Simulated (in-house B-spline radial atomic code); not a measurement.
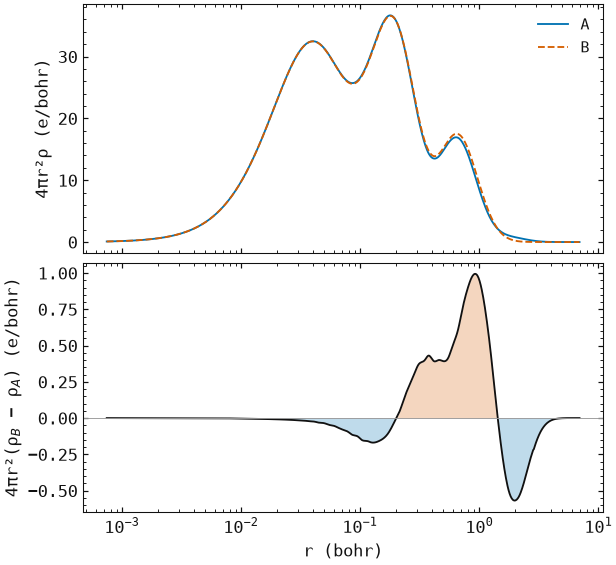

The Co⁵⁺ ion was computed in two configurations: [Ar] 3d3 4p1 (high spin); [Ar] 3d4 (high spin). Method: non-relativistic PBE, spin-polarised, spherical fractional occupations, point nucleus, basis-set limit; computed with an in-house B-spline radial code.

The plot shows both radial densities and the radial density of run B less that of run A; on the logarithmic r axis, areas aren't charges.

> Assign A and B and describe the change of the density.

A is [Ar] 3d3 4p1 (high spin); B is [Ar] 3d4 (high spin). B holds 0.70 electrons more than A where the difference is positive (most at r = 0.93 bohr) and 0.70 electrons fewer where it is negative (most at r = 2.0 bohr), with no net change. The energy of B less that of A is −44.8 eV.

Two timed runs behind this needed 0.12 s of wall time each, on one thread (processor not recorded).
